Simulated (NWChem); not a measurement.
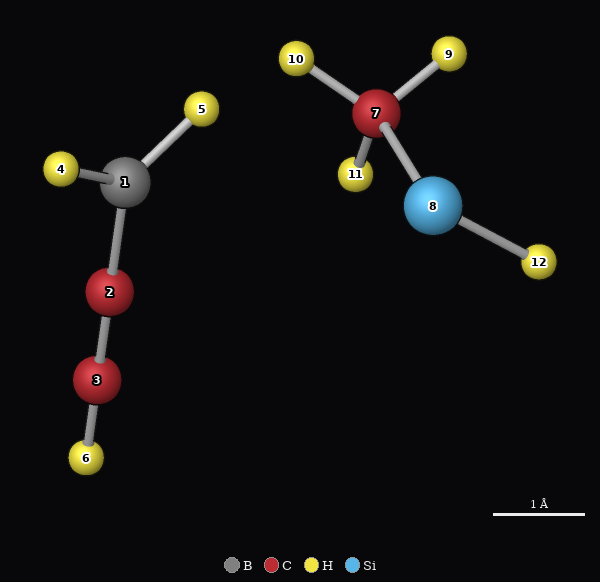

The structure as given in the input (ball-and-stick view, seen at a tilt; atoms are numbered from 1 in the order of the input).

## Single-point calculation of C$_{3}$H$_{7}$BSi

The run: single-point calculation of C$_{3}$H$_{7}$BSi. Method and program: SVWN5/3-21G, RKS (NWChem 7.3.0).

### Input
```
start work
title "C3H7BSi"
memory stack 880 mb heap 220 mb global 1100 mb

geometry units au noautosym nocenter noautoz
   B   -1.58251335   1.24340200  -0.73056812
   C    0.51319292  -0.40330535   0.23734960
   C    2.20279705  -1.73083795   1.01705060
   H   -3.33202179   0.31630236  -1.81035763
   H   -1.49350725   3.47497958  -0.41744050
   H    3.69209021  -2.90057842   1.70396605
   C    3.22670736   6.53338793   2.11437677
   Si   0.83582586   5.23450357   4.43492265
   H    3.57715707   8.53708343   2.51957184
   H    2.66364456   6.33468322   0.14172946
   H    5.05027417   5.58480210   2.39447197
   H    2.40127499   5.93270068   6.76533291
end

basis spherical bse
   * library 3-21G
end

dft
   xc slater vwn_5
   mult 1
   grid fine
   convergence energy 1e-08
   iterations 100
   mulliken
   noprint "final vectors analysis"
end

task dft
```

Command:
```bash
nwchem work.nw > work.out
```

### Output
```
Northwest Computational Chemistry Package (NWChem) 7.3.0
             --------------------------------------------------------

           Job information
           ---------------

    nwchem branch   = 7.3.0
    use scalapack   = T
    input           = work.nw
    prefix          = work.
    data base       = ./work.db
    status          = startup
    nproc           =        1

           Memory information
           ------------------

    heap     =     28835838 doubles =      220.0 Mbytes
    stack    =    115343355 doubles =      880.0 Mbytes
    global   =    144179200 doubles =     1100.0 Mbytes (distinct from heap & stack)
    total    =    288358393 doubles =     2200.0 Mbytes
    verify   = yes
    hardfail = no

           Directory information
           ---------------------

  0 permanent = .
  0 scratch   = .

                                NWChem Input Module
                                -------------------

                                      C3H7BSi
                                      -------

                             Geometry "geometry" -> ""
                             -------------------------

 Output coordinates in a.u. (scale by  1.000000000 to convert to a.u.)

  No.       Tag          Charge          X              Y              Z
 ---- ---------------- ---------- -------------- -------------- --------------
    1 B                    5.0000    -1.58251335     1.24340200    -0.73056812
    2 C                    6.0000     0.51319292    -0.40330535     0.23734960
    3 C                    6.0000     2.20279705    -1.73083795     1.01705060
    4 H                    1.0000    -3.33202179     0.31630236    -1.81035763
    5 H                    1.0000    -1.49350725     3.47497958    -0.41744050
    6 H                    1.0000     3.69209021    -2.90057842     1.70396605
    7 C                    6.0000     3.22670736     6.53338793     2.11437677
    8 Si                  14.0000     0.83582586     5.23450357     4.43492265
    9 H                    1.0000     3.57715707     8.53708343     2.51957184
   10 H                    1.0000     2.66364456     6.33468322     0.14172946
   11 H                    1.0000     5.05027417     5.58480210     2.39447197
   12 H                    1.0000     2.40127499     5.93270068     6.76533291

      Atomic Mass
      -----------

      B                 11.009310
      C                 12.000000
      H                  1.007825
      Si                27.976930

 Effective nuclear repulsion energy (a.u.)     157.9751449006

            Nuclear Dipole moment (a.u.)
            ----------------------------
        X                 Y               Z
 ---------------- ---------------- ----------------
    52.0040912300   133.1755007100    89.9460124200

            XYZ format geometry
            -------------------
    12
 geometry
 B                    -0.83743006     0.65798005    -0.38660003
 C                     0.27157002    -0.21342002     0.12560001
 C                     1.16567008    -0.91592006     0.53820004
 H                    -1.76323012     0.16738001    -0.95800007
 H                    -0.79033006     1.83888013    -0.22090002
 H                     1.95377014    -1.53492011     0.90170007
 C                     1.70750012     3.45732025     1.11888008
 Si                    0.44230003     2.76998020     2.34686017
 H                     1.89295014     4.51763032     1.33330009
 H                     1.40954010     3.35217024     0.07500001
 H                     2.67249019     2.95535021     1.26710009
 H                     1.27070009     3.13945022     3.58006026

 ==============================================================================
                                internuclear distances
 ------------------------------------------------------------------------------
       center one      |      center two      | atomic units |       a.u.
 ------------------------------------------------------------------------------
    2 C                |   1 B                |     2.83558  |     2.83558
    3 C                |   2 C                |     2.28583  |     2.28583
    4 H                |   1 B                |     2.25527  |     2.25527
    5 H                |   1 B                |     2.25520  |     2.25520
    6 H                |   3 C                |     2.01448  |     2.01448
    8 Si               |   7 C                |     3.57608  |     3.57608
    9 H                |   7 C                |     2.07408  |     2.07408
   10 H                |   7 C                |     2.06103  |     2.06103
   11 H                |   7 C                |     2.07453  |     2.07453
   12 H                |   8 Si               |     2.89291  |     2.89291
 ------------------------------------------------------------------------------
                         number of included internuclear distances:         10
 ==============================================================================

 ==============================================================================
                                 internuclear angles
 ------------------------------------------------------------------------------
        center 1       |       center 2       |       center 3       |  degrees
 ------------------------------------------------------------------------------
    2 C                |   1 B                |   4 H                |   119.87
    2 C                |   1 B                |   5 H                |   119.87
    4 H                |   1 B                |   5 H                |   120.26
    1 B                |   2 C                |   3 C                |   179.98
    2 C                |   3 C                |   6 H                |   179.99
    8 Si               |   7 C                |   9 H                |   109.70
    8 Si               |   7 C                |  10 H                |   113.79
    8 Si               |   7 C                |  11 H                |   109.51
    9 H                |   7 C                |  10 H                |   109.04
    9 H                |   7 C                |  11 H                |   105.48
   10 H                |   7 C                |  11 H                |   108.98
    7 C                |   8 Si               |  12 H                |    94.20
 ------------------------------------------------------------------------------
                            number of included internuclear angles:         12
 ==============================================================================

 Summary of "ao basis" -> "" (spherical)
 ------------------------------------------------------------------------------
       Tag                 Description            Shells   Functions and Types
 ---------------- ------------------------------  ------  ---------------------
 *                           3-21G                    on all atoms

                                 NWChem DFT Module
                                 -----------------

                                      C3H7BSi

                      Basis "ao basis" -> "ao basis" (spherical)
                      -----
  [basis functions not shown]

 Summary of "ao basis" -> "ao basis" (spherical)
 ------------------------------------------------------------------------------
       Tag                 Description            Shells   Functions and Types
 ---------------- ------------------------------  ------  ---------------------
 B                           3-21G                   5        9   3s2p
 C                           3-21G                   5        9   3s2p
 H                           3-21G                   2        2   2s
 Si                          3-21G                   7       13   4s3p

 Summary of "ao basis" -> "ao basis" (spherical)
 ------------------------------------------------------------------------------
       Tag                 Description            Shells   Functions and Types
 ---------------- ------------------------------  ------  ---------------------
 B                           3-21G                   5        9   3s2p
 C                           3-21G                   5        9   3s2p
 H                           3-21G                   2        2   2s
 Si                          3-21G                   7       13   4s3p

  Caching 1-el integrals
  itol2e modified to match energy
  convergence criterion.
  tol_rho modified to match energy
  convergence criterion.

            General Information
            -------------------
          SCF calculation type: DFT
          Wavefunction type:  closed shell.
          No. of atoms     :    12
          No. of electrons :    44
           Alpha electrons :    22
            Beta electrons :    22
          Charge           :     0
          Spin multiplicity:     1
          Use of symmetry is: off; symmetry adaption is: off
          Maximum number of iterations: 100
          AO basis - number of functions:    63
                     number of shells:    41
          Convergence on energy requested:  1.00D-08
          Convergence on density requested:  1.00D-05
          Convergence on gradient requested:  5.00D-04

              XC Information
              --------------
                        Slater Exchange Functional  1.000 local
                      VWN V Correlation Functional  1.000 local

             Grid Information
             ----------------
          Grid used for XC integration:  fine
          Radial quadrature: Mura-Knowles
          Angular quadrature: Lebedev.
          Tag              B.-S. Rad. Rad. Pts. Rad. Cut. Ang. Pts.
          ---              ---------- --------- --------- ---------
          B                   0.85       70          12.0       590
          C                   0.70       70          12.0       590
          H                   0.35       60          13.0       590
          Si                  1.10      123          11.0       770
          Grid pruning is: on
          Number of quadrature shells:   823
          Spatial weights used:  Erf1

          Convergence Information
          -----------------------
          Convergence aids based upon iterative change in
          total energy or number of iterations.
          Levelshifting, if invoked, occurs when the
          HOMO/LUMO gap drops below (HL_TOL):  1.00D-02
          DIIS, if invoked, will attempt to extrapolate
          using up to (NFOCK): 10 stored Fock matrices.

                    Damping( 0%)  Levelshifting(0.5)       DIIS
                  --------------- ------------------- ---------------
          dE  on:    start            ASAP                start
          dE off:    2 iters        100 iters           100 iters

      Screening Tolerance Information
      -------------------------------
          Density screening/tol_rho:  1.00D-11
          AO Gaussian exp screening on grid/accAOfunc:  18
          CD Gaussian exp screening on grid/accCDfunc:  20
          XC Gaussian exp screening on grid/accXCfunc:  20
          Schwarz screening/accCoul:  1.00D-09

      Superposition of Atomic Density Guess
      -------------------------------------

 Sum of atomic energies:        -427.59410058

      Non-variational initial energy
      ------------------------------

 Total energy =    -429.617120
 1-e energy   =    -898.586321
 2-e energy   =     310.994056
 HOMO         =      -0.209511
 LUMO         =      -0.067643

   Time after variat. SCF:      0.2

     ---------------------------------------------
      Total Density - Mulliken Population Analysis
     ---------------------------------------------

    Atom       Charge   Shell Charges
 -----------   ------   -------------------------------------------------------
    1 B    5     4.62   1.99  0.46  1.03  0.60  0.54
    2 C    6     6.46   1.99  0.47  1.58  0.94  1.48
    3 C    6     6.21   1.99  0.47  1.45  0.95  1.36
    4 H    1     1.01   0.44  0.58
    5 H    1     1.01   0.44  0.57
    6 H    1     0.68   0.39  0.29
    7 C    6     7.26   1.99  0.40  1.64  1.21  2.02
    8 Si  14    13.35   2.00  1.98  5.86  0.81  1.01  0.98  0.72
    9 H    1     0.71   0.40  0.31
   10 H    1     0.73   0.41  0.32
   11 H    1     0.71   0.40  0.32
   12 H    1     1.23   0.42  0.81
   Time prior to 1st pass:      0.2

 Grid_pts file          = ./work.gridpts.0
 Record size in doubles =  12289        No. of grid_pts per rec  =   3070
 Max. records in memory =    228        Max. recs in file   = *********

           Memory utilization after 1st SCF pass:
           Heap Space remaining (MW):        0.00                 468
          Stack Space remaining (MW):      115.34           115342684

   convergence    iter        energy       DeltaE   RMS-Dens  Diis-err    time
 ---------------- ----- ----------------- --------- --------- ---------  ------
 d= 0,ls=0.0,diis     1   -427.7564111448 -5.86D+02  1.44D-02  7.05D-01     1.6
 d= 0,ls=0.0,diis     2   -427.7665694887 -1.02D-02  1.36D-02  3.80D-01     2.2
 d= 0,ls=0.0,diis     3   -427.7155271639  5.10D-02  9.42D-03  7.48D-01     2.8
 d= 0,ls=0.0,diis     4   -427.8120879223 -9.66D-02  2.98D-03  4.04D-02     3.4
 d= 0,ls=0.0,diis     5   -427.8186645811 -6.58D-03  5.96D-04  1.34D-03     4.0
  Resetting Diis
 d= 0,ls=0.0,diis     6   -427.8188271099 -1.63D-04  2.32D-04  1.61D-04     4.7
 d= 0,ls=0.0,diis     7   -427.8188489568 -2.18D-05  1.76D-04  1.19D-05     5.3
 d= 0,ls=0.0,diis     8   -427.8188368864  1.21D-05  1.10D-04  9.07D-05     5.9
 d= 0,ls=0.0,diis     9   -427.8188505913 -1.37D-05  3.16D-05  4.74D-06     6.5
 d= 0,ls=0.0,diis    10   -427.8188512671 -6.76D-07  3.78D-06  5.88D-08     7.1
 d= 0,ls=0.0,diis    11   -427.8188512757 -8.64D-09  8.35D-07  2.32D-09     7.8

         Total DFT energy =     -427.818851275695
      One electron energy =     -902.383008775138
           Coulomb energy =      357.517242206096
    Exchange-Corr. energy =      -40.928229607240
 Nuclear repulsion energy =      157.975144900587

 Numeric. integr. density =       44.000002555754

     Total iterative time =      7.6s

     ---------------------------------------------
      Total Density - Mulliken Population Analysis
     ---------------------------------------------

    Atom       Charge   Shell Charges
 -----------   ------   -------------------------------------------------------
    1 B    5     4.91   1.98  0.42  1.30  0.59  0.62
    2 C    6     6.14   1.98  0.42  1.63  0.90  1.21
    3 C    6     6.34   1.98  0.42  1.63  0.90  1.40
    4 H    1     0.95   0.43  0.51
    5 H    1     0.94   0.43  0.51
    6 H    1     0.73   0.44  0.29
    7 C    6     7.04   1.98  0.35  1.68  1.19  1.83
    8 Si  14    13.58   2.00  1.98  5.83  0.85  1.25  1.00  0.67
    9 H    1     0.75   0.43  0.32
   10 H    1     0.75   0.44  0.32
   11 H    1     0.75   0.43  0.32
   12 H    1     1.12   0.41  0.72

     -------------------------------------------
      Total Density - Lowdin Population Analysis
     -------------------------------------------

    Atom       Charge   Shell Charges
 -----------   ------   -------------------------------------------------------
    1 B    5     5.08   1.97  0.41  1.20  0.51  0.99
    2 C    6     6.05   1.98  0.44  1.51  0.56  1.56
    3 C    6     6.11   1.98  0.44  1.53  0.59  1.58
    4 H    1     0.96   0.43  0.53
    5 H    1     0.96   0.43  0.53
    6 H    1     0.85   0.42  0.43
    7 C    6     6.59   1.97  0.43  1.59  0.63  1.96
    8 Si  14    13.73   2.00  1.97  5.76  0.82  1.29  0.85  1.04
    9 H    1     0.85   0.43  0.43
   10 H    1     0.87   0.44  0.43
   11 H    1     0.85   0.43  0.42
   12 H    1     1.09   0.43  0.66

 center of mass
 --------------
 x =   1.09617141 y =   2.93046975 z =   2.04584827

 moments of inertia (a.u.)
 ------------------
        1174.948042305247        -115.419881970830         -93.736118740175
        -115.419881970830         557.826414187657        -360.599229705996
         -93.736118740175        -360.599229705996        1044.326187713519

     Multipole analysis of the density
     ---------------------------------

     L   x y z        total         alpha         beta         nuclear
     -   - - -        -----         -----         ----         -------
     0   0 0 0      0.000000    -22.000000    -22.000000     44.000000

     1   1 0 0      0.891439    -25.556326    -25.556326     52.004091
     1   0 1 0      0.056208    -66.559646    -66.559646    133.175501
     1   0 0 1     -0.018604    -44.982308    -44.982308     89.946012

     2   2 0 0    -27.944291   -110.768672   -110.768672    193.593053
     2   1 1 0      0.219302   -113.236865   -113.236865    226.693033
     2   1 0 1      2.226359    -80.616520    -80.616520    163.459399
     2   0 2 0    -25.013837   -445.695993   -445.695993    866.378150
     2   0 1 1     -0.961057   -231.061416   -231.061416    461.161775
     2   0 0 2    -32.084740   -203.853768   -203.853768    375.622795

 Task  times  cpu:        7.8s     wall:        7.8s
 Total times  cpu:        7.8s     wall:        7.8s
```

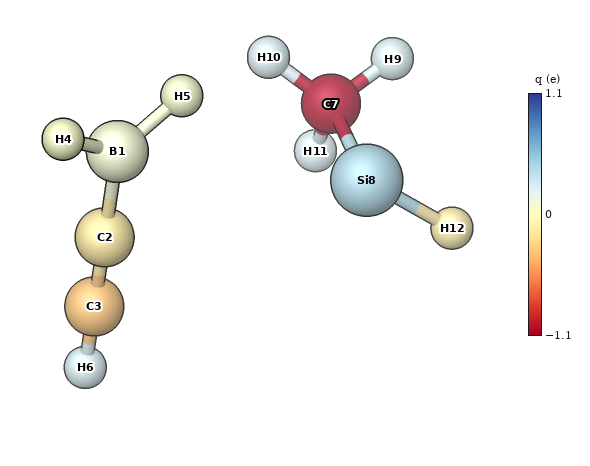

Mulliken charges, as the colour of each atom (ball-and-stick view, seen at a tilt; atoms are numbered from 1 in the order of the input). By element: B +0.09, C −1.04 to −0.14, H −0.12 to +0.27 and Si +0.42 e.

### Results in brief

```csv
quantity,value
outcome,converged
total energy,−427.818851 hartree
basis functions,63
dipole moment,2.27 D
hardware,"1 thread of Intel Xeon @ 2.50GHz (Skylake/Cascade Lake), 16 GiB of memory available, shared host"
wall time,8.7 s
peak memory,0.12 GiB
```
